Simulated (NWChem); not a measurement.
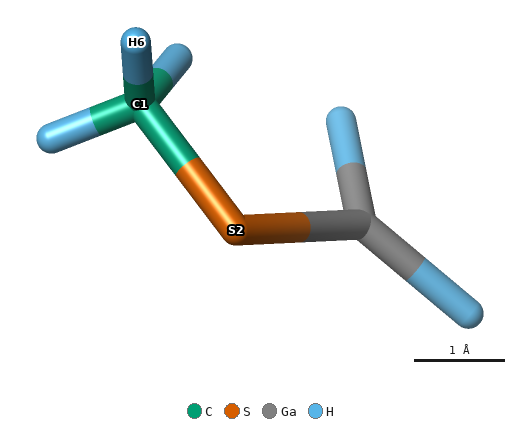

**Figure 1.** The structure (stick view, seen at a tilt; atoms are numbered from 1 in the order of the input). Sticks mark near contacts.

Energy and gradient calculation, with input and output: CH₅GaS

CH₅GaS, SMILES C[S][GaH2], computed with HF/3-21G, RHF (NWChem 7.3.0).

The geometry comes from this level: GFN2-xTB.

## The input
```python
from ase import Atoms
from ase.calculators.nwchem import NWChem

system = Atoms(['C', 'S', 'Ga', 'H', 'H', 'H', 'H', 'H'], positions=[
    [-0.676370, 1.126080, -0.393200],
    [-1.264230, -0.532450, 0.144500],
    [0.721380, -1.456840, 0.502250],
    [-0.949270, 1.261060, -1.435470],
    [0.408840, 1.206860, -0.272580],
    [-1.177390, 1.869700, 0.218510],
    [1.987350, -0.535600, 0.269240],
    [0.949690, -2.938810, 0.966760],
])

calc = NWChem(
    label='a',
    theory='scf',
    memory='2200 mb',
    basis='3-21G',
    basispar='spherical bse',
    scf={'nopen': '0', 'rhf': None, 'thresh': '1e-08', 'maxiter': '80'},
)
system.calc = calc

forces = system.get_forces()
print(f"energy = {system.get_potential_energy():.6f} eV")
print("forces (eV/A):")
for s, f in zip(system.symbols, forces):
    print(f"{s:2s} {f[0]:10.5f} {f[1]:10.5f} {f[2]:10.5f}")
print("dipole (e A):", system.get_dipole_moment().round(4))
```

## File a.nwi
```
title "a"

permanent_dir a

scratch_dir a

start a

geometry units angstrom nocenter noautosym noautoz
  C  -6.7637000000000003e-01 1.1260800000000000e+00 -3.9319999999999999e-01
  S  -1.2642300000000000e+00 -5.3244999999999998e-01 1.4449999999999999e-01
  Ga 7.2138000000000002e-01 -1.4568399999999999e+00 5.0224999999999997e-01
  H  -9.4926999999999995e-01 1.2610600000000001e+00 -1.4354700000000000e+00
  H  4.0883999999999998e-01 1.2068600000000000e+00 -2.7257999999999999e-01
  H  -1.1773899999999999e+00 1.8696999999999999e+00 2.1851000000000001e-01
  H  1.9873499999999999e+00 -5.3559999999999997e-01 2.6923999999999998e-01
  H  9.4969000000000003e-01 -2.9388100000000001e+00 9.6675999999999995e-01
end

memory 2200 mb

basis spherical bse noprint
   * library 3-21G
end

scf
  nopen 0
  rhf
  thresh 1e-08
  maxiter 80
end

task scf gradient
```

Run on 1 thread of Intel Xeon (Granite Rapids), 16 GiB of memory available, shared host.

Launch command:
```bash
export ASE_NWCHEM_COMMAND="nwchem PREFIX.nwi > PREFIX.nwo"
python run.py
```

## Log
```
energy = -63945.711992 eV
forces (eV/A):
C     0.37960    1.37929   -0.41703
S    -0.68371   -0.87556    0.26966
Ga    1.08722   -0.66535    0.24683
H     0.13642    0.06649    0.28133
H    -0.64812    0.16722   -0.14378
H     0.19890   -0.10470   -0.21248
H    -0.17535    0.07374   -0.02921
H    -0.29496   -0.04114    0.00468
dipole (e A): [ 0.3814  0.1658 -0.0475]
```

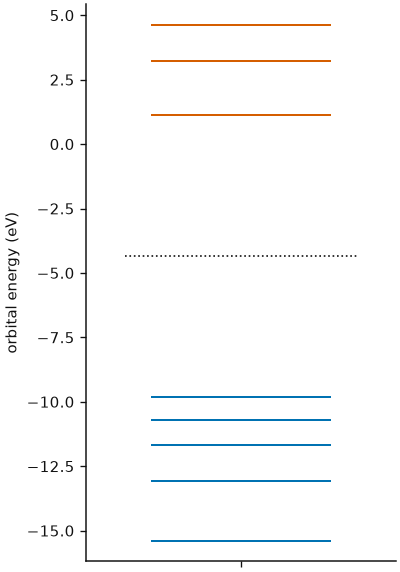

**Figure 2.** Orbital energies near the frontier; the dotted line parts filled from empty levels, and levels within 0.02 eV of each other stand side by side. Highest filled −9.81 eV, lowest empty 1.12 eV, 10.93 eV apart.

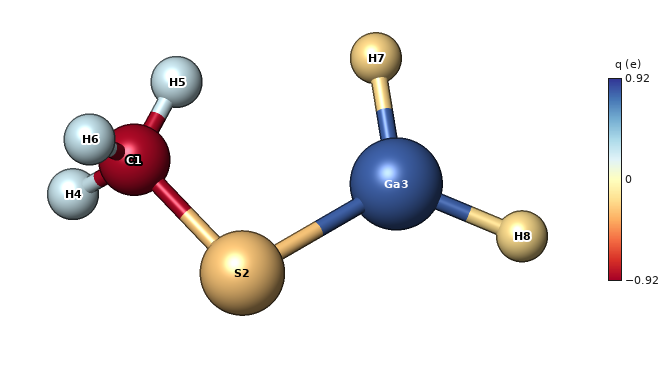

**Figure 3.** Mulliken charges, as the colour of each atom (ball-and-stick view, seen at a tilt; atoms are numbered from 1 in the order of the input). By element: C −0.88, S −0.27, Ga +0.79 and H −0.21 to +0.26 e.

## Key numbers

| quantity | value |
| --- | --- |
| outcome | converged |
| total energy | −2349.961591 hartree |
| basis functions | 54 |
| largest force | 1.490 eV/Å |
| HOMO | −9.81 eV |
| LUMO | 1.12 eV |
| dipole moment | 2.01 D |
| wall time | 3.9 s |
| peak memory | 0.094 GiB |
